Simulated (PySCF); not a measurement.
Geometry relaxation, with input and output: C₂HF₃ (part 1 of 4)

System: C₂HF₃.
Method: N12/STO-3G, RKS (PySCF 2.14.0).

The atoms were displaced at random from an optimised geometry. Figures and captions count atoms from 1; the log counts them from 0 in places.

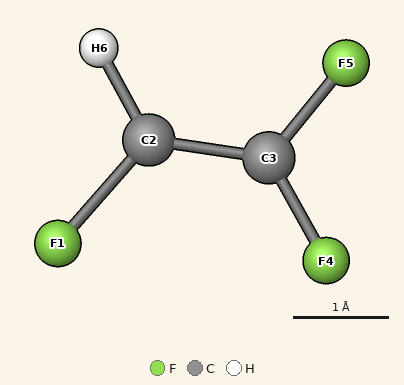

**Figure 1.** The starting structure (ball-and-stick view, seen on its broad side; atoms are numbered from 1 in the order of the input).

Input (job.py)
```python
from pyscf import gto, dft
from pyscf.geomopt.geometric_solver import kernel as optimise

mol = gto.M(
    atom='mol.xyz',
    spin=0,
    basis='sto-3g',
    max_memory=1860,
    verbose=3,
)

calc0 = dft.RKS(mol)
calc0.xc = 'n12'
converged, mol_eq = optimise(calc0, maxsteps=100, convergence_set='GAU_TIGHT')
print('converged:', converged)
print(mol_eq.tostring())

calc0.reset(mol_eq)
mol = mol_eq
calc0.kernel()
energy = calc0.e_tot
print('Final energy', energy)
```

File mol.xyz
```
6
C2HF3
F     -0.913825    -0.762204     1.340368
C     -0.316127     0.227320     0.464187
C      0.370564    -0.097718    -0.573293
F      0.606255    -1.242779    -1.010888
F      0.892231     0.813274    -1.317871
H     -0.542928     1.254652     0.832095
```

Run on 1 thread of Intel Xeon @ 2.50GHz (Skylake/Cascade Lake), 189 GiB of memory available, shared host.

Launched with:
```bash
OMP_NUM_THREADS=1 python job.py
```

Log
```
#|     Arguments passed to driver run_optimizer():      |#
convergence_set           GAU_TIGHT
customengine              <pyscf.geomopt.geometric_solver.PySCFEngine object>
maxiter                   100
----------------------------------------------------------
Custom engine selected.
Bonds will be generated from interatomic distances less than 1.20 times sum of covalent radii
18 internal coordinates being used (instead of 18 Cartesians)
Internal coordinate system (atoms numbered from 1):
Distance 1-2
Distance 2-3
Distance 2-6
Distance 3-4
Distance 3-5
Angle 1-2-6
Angle 3-2-6
Angle 2-3-5
Angle 4-3-5
Out-of-Plane 2-1-3-6
Out-of-Plane 3-2-4-5
Dihedral 1-2-3-4
Dihedral 1-2-3-5
Dihedral 6-2-3-4
Dihedral 6-2-3-5
Translation-X 1-6
Translation-Y 1-6
Translation-Z 1-6
Rotation-A 1-6
Rotation-B 1-6
Rotation-C 1-6
<class 'geometric.internal.Distance'> : 5
<class 'geometric.internal.Angle'> : 4
<class 'geometric.internal.OutOfPlane'> : 2
<class 'geometric.internal.Dihedral'> : 4
<class 'geometric.internal.TranslationX'> : 1
<class 'geometric.internal.TranslationY'> : 1
<class 'geometric.internal.TranslationZ'> : 1
<class 'geometric.internal.RotationA'> : 1
<class 'geometric.internal.RotationB'> : 1
<class 'geometric.internal.RotationC'> : 1
> ===== Optimization Info: ====
> Job type: Energy minimization
> Maximum number of optimization cycles: 100
> Initial / maximum trust radius (Angstrom): 0.100 / 0.300
> Convergence Criteria:
> Will converge when all 5 criteria are reached:
>  |Delta-E| < 1.00e-06
>  RMS-Grad  < 1.00e-05
>  Max-Grad  < 1.50e-05
>  RMS-Disp  < 4.00e-05
>  Max-Disp  < 6.00e-05
> === End Optimization Info ===

Geometry optimization cycle 1
Cartesian coordinates (Angstrom)
 Atom        New coordinates             dX        dY        dZ
   F  -0.913825  -0.762204   1.340368    0.000000  0.000000  0.000000
   C  -0.316127   0.227320   0.464187    0.000000  0.000000 -0.000000
   C   0.370564  -0.097718  -0.573293    0.000000  0.000000  0.000000
   F   0.606255  -1.242779  -1.010888    0.000000  0.000000  0.000000
   F   0.892231   0.813274  -1.317871   -0.000000  0.000000  0.000000
   H  -0.542928   1.254652   0.832095    0.000000  0.000000  0.000000

WARN: Mole.unit (angstrom) is changed to Bohr

converged SCF energy = -370.812015257781
--------------- RKS_Scanner gradients ---------------
         x                y                z
0 F    -0.0197696452    -0.0270503052     0.0294575575
1 C     0.1002785563     0.0005121315    -0.1514738303
2 C     0.0070859992    -0.0514643544    -0.0138462227
3 F    -0.0288602829     0.1616654859     0.0527299172
4 F    -0.0504056931    -0.0886742243     0.0715003701
5 H    -0.0083627277     0.0049718583     0.0115355168
----------------------------------------------
cycle 1: E = -370.812015258  dE = -370.812  norm(grad) = 0.288746
Step    0 : Gradient = 1.179e-01/1.817e-01 (rms/max) Energy = -370.8120152578
Hessian Eigenvalues: 2.30000e-02 2.74234e-02 2.88881e-02 ... 7.09284e-01 7.12638e-01 8.38753e-01

Geometry optimization cycle 2
Cartesian coordinates (Angstrom)
 Atom        New coordinates             dX        dY        dZ
   F  -0.901812  -0.774037   1.318883    0.012013 -0.011833 -0.021485
   C  -0.357009   0.229777   0.528333   -0.040882  0.002457  0.064146
   C   0.381466  -0.053503  -0.608268    0.010902  0.044215 -0.034975
   F   0.576826  -1.352062  -0.950109   -0.029429 -0.109283  0.060779
   F   0.955408   0.895042  -1.429965    0.063177  0.081768 -0.112094
   H  -0.556563   1.249831   0.881864   -0.013635 -0.004821  0.049769
converged SCF energy = -370.853309611351
--------------- RKS_Scanner gradients ---------------
         x                y                z
0 F    -0.0056159883    -0.0061891135     0.0085158242
1 C     0.0022339454     0.0054551287    -0.0035553538
2 C     0.0117750413    -0.0140605678    -0.0195850581
3 F    -0.0095361167     0.0136020732     0.0150454921
4 F     0.0021762781     0.0081263606    -0.0020060771
5 H    -0.0009355822    -0.0068860866     0.0014890092
----------------------------------------------
cycle 2: E = -370.853309611  dE = -0.0412944  norm(grad) = 0.0392085
Step    1 : Displace = 9.316e-02/1.529e-01 (rms/max) Trust = 1.000e-01 (=) Grad = 1.601e-02/2.683e-02 (rms/max) E (change) = -370.8533096114 (-4.129e-02) Quality = 0.891
Hessian Eigenvalues: 2.29949e-02 2.74237e-02 2.89030e-02 ... 7.10732e-01 7.55323e-01 7.86402e-01

Geometry optimization cycle 3
Cartesian coordinates (Angstrom)
 Atom        New coordinates             dX        dY        dZ
   F  -0.917366  -0.734792   1.343870   -0.015554  0.039245  0.024988
   C  -0.372042   0.245698   0.560977   -0.015033  0.015922  0.032643
   C   0.356550  -0.117611  -0.564076   -0.024916 -0.064107  0.044192
   F   0.662058  -1.359367  -1.076109    0.085232 -0.007305 -0.126000
   F   0.902276   0.860447  -1.374288   -0.053132 -0.034596  0.055678
   H  -0.539062   1.297906   0.856887    0.017501  0.048075 -0.024978
converged SCF energy = -370.853149886931
--------------- RKS_Scanner gradients ---------------
         x                y                z
0 F     0.0062433089     0.0019957396    -0.0100852413
1 C    -0.0070149963     0.0204746765     0.0119349169
2 C    -0.0048017313    -0.0216562255     0.0072188678
3 F     0.0071750957    -0.0002228398    -0.0108967349
4 F     0.0002738722    -0.0000515665    -0.0007788700
5 H    -0.0017149497    -0.0002845384     0.0026954512
----------------------------------------------
cycle 3: E = -370.853149887  dE = 0.000159724  norm(grad) = 0.038483
Step    2 : Displace = 8.569e-02/1.556e-01 (rms/max) Trust = 1.414e-01 (+) Grad = 1.571e-02/2.472e-02 (rms/max) E (change) = -370.8531498869 (+1.597e-04) Quality = -0.040
Hessian Eigenvalues: 2.30037e-02 2.74280e-02 2.88810e-02 ... 7.20964e-01 7.51167e-01 7.72581e-01

Geometry optimization cycle 4
Cartesian coordinates (Angstrom)
 Atom        New coordinates             dX        dY        dZ
   F  -0.950061  -0.710412   1.402091   -0.032695  0.024380  0.058221
   C  -0.368134   0.197003   0.550446    0.003908 -0.048695 -0.010530
   C   0.366415  -0.098412  -0.581283    0.009864  0.019199 -0.017207
   F   0.652679  -1.351555  -1.068309   -0.009379  0.007811  0.007800
   F   0.905418   0.887409  -1.380147    0.003142  0.026962 -0.005859
   H  -0.520195   1.259457   0.822516    0.018868 -0.038449 -0.034370
converged SCF energy = -370.855135772693
--------------- RKS_Scanner gradients ---------------
         x                y                z
0 F    -0.0031196876     0.0035126272     0.0038189277
1 C     0.0002116408    -0.0052101025    -0.0003373333
2 C     0.0008093433     0.0017630131    -0.0003670455
3 F     0.0016107299     0.0002861269    -0.0024808593
4 F     0.0011299341     0.0002874584    -0.0019571824
5 H    -0.0009132277    -0.0003605316     0.0013947474
----------------------------------------------
cycle 4: E = -370.855135773  dE = -0.00198589  norm(grad) = 0.00920799
Step    3 : Displace = 4.516e-02/6.913e-02 (rms/max) Trust = 4.285e-02 (-) Grad = 3.759e-03/6.054e-03 (rms/max) E (change) = -370.8551357727 (-1.986e-03) Quality = 0.759
Hessian Eigenvalues: 2.29787e-02 2.74184e-02 2.88888e-02 ... 7.06159e-01 7.70299e-01 7.75143e-01

Geometry optimization cycle 5
Cartesian coordinates (Angstrom)
 Atom        New coordinates             dX        dY        dZ
   F  -0.897602  -0.764533   1.335702    0.052459 -0.054121 -0.066389
   C  -0.361851   0.225243   0.543499    0.006282  0.028240 -0.006947
   C   0.366066  -0.075774  -0.584044   -0.000349  0.022638 -0.002761
   F   0.597657  -1.364796  -0.988304   -0.055022 -0.013241  0.080005
   F   0.922650   0.875827  -1.407805    0.017231 -0.011582 -0.027658
   H  -0.532142   1.276827   0.842977   -0.011947  0.017370  0.020460
converged SCF energy = -370.855383159253
--------------- RKS_Scanner gradients ---------------
         x                y                z
0 F     0.0003459726    -0.0025741514    -0.0006960052
1 C     0.0008143877    -0.0012581943    -0.0014881572
2 C     0.0011258796    -0.0019618590    -0.0015190546
3 F    -0.0031421602     0.0019476714     0.0046380054
4 F     0.0004291798     0.0028689595    -0.0000678760
5 H     0.0006019700     0.0011101331    -0.0008723923
----------------------------------------------
cycle 5: E = -370.855383159  dE = -0.000247387  norm(grad) = 0.00806651
Step    4 : Displace = 6.188e-02/1.022e-01 (rms/max) Trust = 6.059e-02 (+) Grad = 3.293e-03/5.931e-03 (rms/max) E (change) = -370.8553831593 (-2.474e-04) Quality = 0.266
Hessian Eigenvalues: 2.30204e-02 2.74304e-02 2.88907e-02 ... 7.22774e-01 7.53173e-01 7.76192e-01

Geometry optimization cycle 6
Cartesian coordinates (Angstrom)
 Atom        New coordinates             dX        dY        dZ
   F  -0.911998  -0.739962   1.366242   -0.014396  0.024571  0.030540
   C  -0.364263   0.218697   0.547935   -0.002412 -0.006546  0.004436
   C   0.360958  -0.091620  -0.582114   -0.005108 -0.015846  0.001930
   F   0.620391  -1.366034  -1.023971    0.022735 -0.001238 -0.035666
   F   0.910401   0.869376  -1.399967   -0.012249 -0.006451  0.007838
   H  -0.525292   1.274774   0.833506    0.006850 -0.002053 -0.009471
converged SCF energy = -370.855679308533
--------------- RKS_Scanner gradients ---------------
         x                y                z
0 F    -0.0000940919    -0.0002559597    -0.0002259020
1 C    -0.0002706527     0.0006244907     0.0002610076
2 C    -0.0001465498    -0.0010916558     0.0001375173
3 F     0.0000768587     0.0002680548    -0.0000421843
4 F     0.0004110559     0.0006885650    -0.0001382139
5 H     0.0000634429    -0.0001279931     0.0000184913
----------------------------------------------
cycle 6: E = -370.855679309  dE = -0.000296149  norm(grad) = 0.0016283
Step    5 : Displace = 2.632e-02/4.548e-02 (rms/max) Trust = 6.059e-02 (=) Grad = 6.647e-04/1.110e-03 (rms/max) E (change) = -370.8556793085 (-2.961e-04) Quality = 0.971
Hessian Eigenvalues: 2.30220e-02 2.74320e-02 2.89134e-02 ... 7.22940e-01 7.47934e-01 7.73897e-01

Geometry optimization cycle 7
Cartesian coordinates (Angstrom)
 Atom        New coordinates             dX        dY        dZ
   F  -0.907774  -0.733402   1.374109    0.004224  0.006560  0.007866
   C  -0.361477   0.219661   0.548755    0.002786  0.000964  0.000820
   C   0.359022  -0.095033  -0.582870   -0.001936 -0.003412 -0.000755
   F   0.615116  -1.371665  -1.020891   -0.005275 -0.005631  0.003080
   F   0.904689   0.861196  -1.407852   -0.005712 -0.008179 -0.007886
   H  -0.521791   1.277302   0.829656    0.003502  0.002528 -0.003849
converged SCF energy = -370.8556897374
--------------- RKS_Scanner gradients ---------------
         x                y                z
0 F    -0.0001903675     0.0000058607    -0.0002049631
1 C    -0.0000899757    -0.0001037781     0.0001153284
2 C     0.0000351333    -0.0002866928     0.0001171153
3 F     0.0000322362     0.0002206649    -0.0000961601
4 F     0.0002735085     0.0003184005     0.0000163029
5 H    -0.0000307334    -0.0000449959     0.0000648662
----------------------------------------------
cycle 7: E = -370.855689737  dE = -1.04289e-05  norm(grad) = 0.00067097
Step    6 : Displace = 9.025e-04/1.293e-03 (rms/max) Trust = 8.569e-02 (+) Grad = 2.739e-04/4.201e-04 (rms/max) E (change) = -370.8556897374 (-1.043e-05) Quality = 1.230
Hessian Eigenvalues: 1.15131e-03 2.30573e-02 2.79688e-02 ... 7.34878e-01 7.72680e-01 1.26550e+00

Geometry optimization cycle 8
Cartesian coordinates (Angstrom)
 Atom        New coordinates             dX        dY        dZ
   F  -0.661371  -0.415155   1.655910    0.246404  0.318248  0.281802
   C  -0.243156   0.279654   0.555069    0.118321  0.059993  0.006314
   C   0.253414  -0.254402  -0.606519   -0.105608 -0.159370 -0.023649
   F   0.392177  -1.611630  -0.827719   -0.222939 -0.239964  0.193172
   F   0.616396   0.459628  -1.699419   -0.288293 -0.401568 -0.291566
   H  -0.373505   1.380975   0.630433    0.148285  0.103673 -0.199223
converged SCF energy = -370.854348150153
--------------- RKS_Scanner gradients ---------------
         x                y                z
0 F    -0.0014872435     0.0091409554    -0.0012016436
1 C     0.0042609112    -0.0221371763    -0.0015193998
2 C     0.0051664742     0.0265744311    -0.0084889142
3 F    -0.0010066877    -0.0023063113    -0.0018003517
4 F    -0.0044612134    -0.0135511154     0.0110730488
5 H    -0.0026313939     0.0024329481     0.0017341756
----------------------------------------------
cycle 8: E = -370.85434815  dE = 0.00134159  norm(grad) = 0.0418839
Step    7 : Displace = 2.489e-02/3.427e-02 (rms/max) Trust = 1.212e-01 (+) Grad = 1.710e-02/2.837e-02 (rms/max) E (change) = -370.8543481502 (+1.342e-03) Quality = -3.736
Poor-quality step dominated by net translation/rotation detected; will project out net forces and torques past this point.
Rejecting step - quality is lower than -1.0
Hessian Eigenvalues: 1.15131e-03 2.30573e-02 2.79688e-02 ... 7.34878e-01 7.72680e-01 1.26550e+00

Geometry optimization cycle 9
Cartesian coordinates (Angstrom)
 Atom        New coordinates             dX        dY        dZ
   F  -0.793042  -0.581563   1.531338   -0.131671 -0.166408 -0.124573
   C  -0.303242   0.249744   0.557743   -0.060086 -0.029910  0.002674
   C   0.306601  -0.174345  -0.598978    0.053187  0.080058  0.007541
   F   0.500365  -1.496979  -0.933497    0.108188  0.114651 -0.105778
   F   0.768507   0.666994  -1.569893    0.152111  0.207366  0.129526
   H  -0.443222   1.334847   0.737613   -0.069717 -0.046128  0.107180
converged SCF energy = -370.855361787157
--------------- RKS_Scanner gradients ---------------
         x                y                z
0 F    -0.0006851787     0.0046897058     0.0003313868
1 C     0.0023206232    -0.0110034888    -0.0017965766
2 C     0.0026700273     0.0136162159    -0.0024251309
3 F    -0.0004815763    -0.0010409602    -0.0012374390
4 F    -0.0027610569    -0.0072377160     0.0040833806
5 H    -0.0013434896     0.0011555089     0.0009278993
----------------------------------------------
cycle 9: E = -370.855361787  dE = -0.00101364  norm(grad) = 0.0208376
Step    8 : Displace = 1.234e-02/1.716e-02 (rms/max) Trust = 1.245e-02 (x) Grad = 8.496e-03/1.408e-02 (rms/max) E (change) = -370.8553617872 (+3.280e-04) Quality = -1.217
Rejecting step - quality is lower than -1.0
Hessian Eigenvalues: 1.15131e-03 2.30573e-02 2.79688e-02 ... 7.34878e-01 7.72680e-01 1.26550e+00

Geometry optimization cycle 10
Cartesian coordinates (Angstrom)
 Atom        New coordinates             dX        dY        dZ
   F  -0.852968  -0.660329   1.455772   -0.059927 -0.078766 -0.075566
   C  -0.333075   0.234632   0.554469   -0.029833 -0.015112 -0.003274
   C   0.332980  -0.134035  -0.592094    0.026380  0.040310  0.006884
   F   0.557509  -1.434993  -0.979576    0.057144  0.061985 -0.046079
   F   0.839511   0.766725  -1.492143    0.071004  0.099731  0.077751
   H  -0.481754   1.307222   0.786257   -0.038532 -0.027625  0.048644
converged SCF energy = -370.85567669118
--------------- RKS_Scanner gradients ---------------
         x                y                z
0 F    -0.0005743051     0.0021408729     0.0003920623
1 C     0.0012214705    -0.0054286664    -0.0011487241
2 C     0.0012783034     0.0067440797    -0.0007698441
3 F    -0.0002020535    -0.0004227032    -0.0006782324
4 F    -0.0012600757    -0.0034352243     0.0015982286
5 H    -0.0006605606     0.0005422864     0.0005034383
----------------------------------------------
cycle 10: E = -370.855676691  dE = -0.000314904  norm(grad) = 0.0101323
Step    9 : Displace = 5.926e-03/8.201e-03 (rms/max) Trust = 6.168e-03 (x) Grad = 4.137e-03/6.883e-03 (rms/max) E (change) = -370.8556766912 (+1.305e-05) Quality = -0.084
Hessian Eigenvalues: 7.80243e-03 2.30613e-02 2.80038e-02 ... 7.33873e-01 7.72571e-01 1.45809e+00
```

Time and hardware: the PySCF run behind this (6 atoms in its input) needed 3.7 min on one thread of Intel Xeon at 2.5 GHz (Skylake/Cascade Lake). The machine was shared with other jobs.
